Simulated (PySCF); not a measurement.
# C5H11NOSi2: what the fields show

```xyz
20

C     2.6122   -0.9724   -0.5783
C     1.8156    0.0102    0.2790
Si    0.3362    0.7776   -0.5618
O    -0.3098    2.0279    0.3541
Si   -1.8091    1.7605    1.0593
C    -2.0075   -0.0930    0.7043
C    -1.2204   -0.3722   -0.6007
C    -0.8860   -1.7670   -0.7989
N    -0.5659   -2.8729   -0.9396
H     2.9612   -0.5037   -1.5122
H     2.0114   -1.8523   -0.8528
H     3.5028   -1.3348   -0.0427
H     1.4626   -0.4730    1.2073
H     2.4511    0.8522    0.6075
H     0.6649    1.2544   -1.9356
H    -2.8538    2.5909    0.3905
H    -1.7782    2.0774    2.5144
H    -3.0524   -0.4325    0.6297
H    -1.5514   -0.6513    1.5394
H    -1.8150   -0.0414   -1.4712
```

Geometry: PBE0-D3(BJ)/def2-SVP.

Theory: CAM-B3LYP/def2-SVPD, SCF density, gas phase (PySCF).

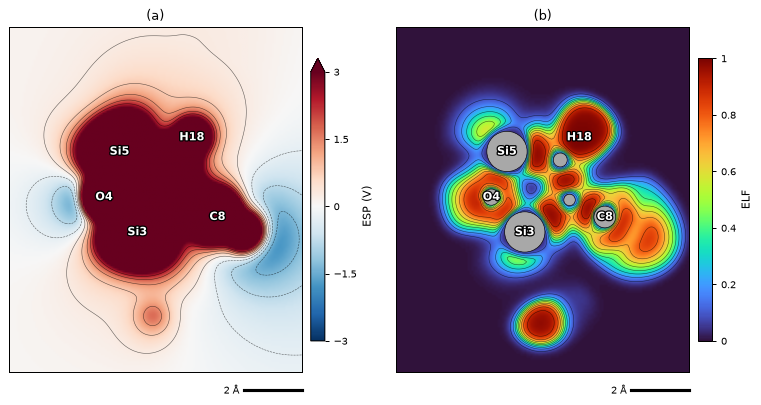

Figure 1. (a) electrostatic potential; (b) ELF on the plane of atoms Si3, O4 and Si5. Grey discs cover the atomic cores in the ELF map.

### Interpret the plot.

The plane passes through Si, O, C and H nuclei. Si–O (1.68 Å): the ELF peaks at about 0.85 between the atoms; a polar covalent bond. The ELF also peaks beside N9 and O4, away from the bonds: lone-pair regions. In this plane, outside the dense part of the molecule, the potential is most negative (−1.7 V) near N9, which lies off the plane.

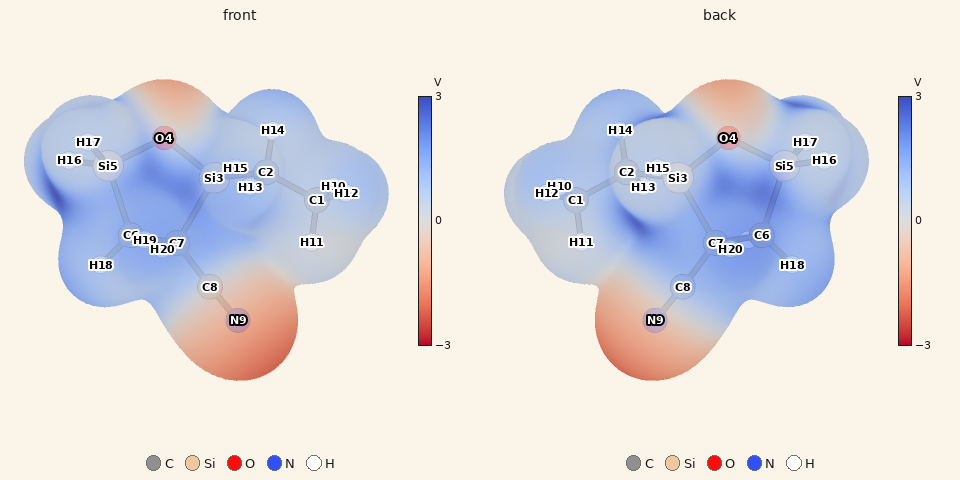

Figure 2. The electrostatic potential painted on the density surface at 0.004 e/bohr³, seen from the front and from behind; red is negative and blue positive.

### Where is the surface potential most negative and most positive?

The most negative region (about −2.1 V, or −48 kcal/mol for a unit charge) lies over N9, the most positive (about +2.7 V, or +62 kcal/mol for a unit charge) over Si3 and Si5. N9 is a likely acceptor of a hydrogen bond.

### How polar is the molecule by this calculation?

Its dipole moment is 2.89 D.

The TDDFT CAM-B3LYP/def2-SVPD run behind this (20 atoms in its input) needed 17 min on one thread of Arm Neoverse N1, with a peak memory of 1.4 GiB. The host was shared with other jobs, which can slow a run.
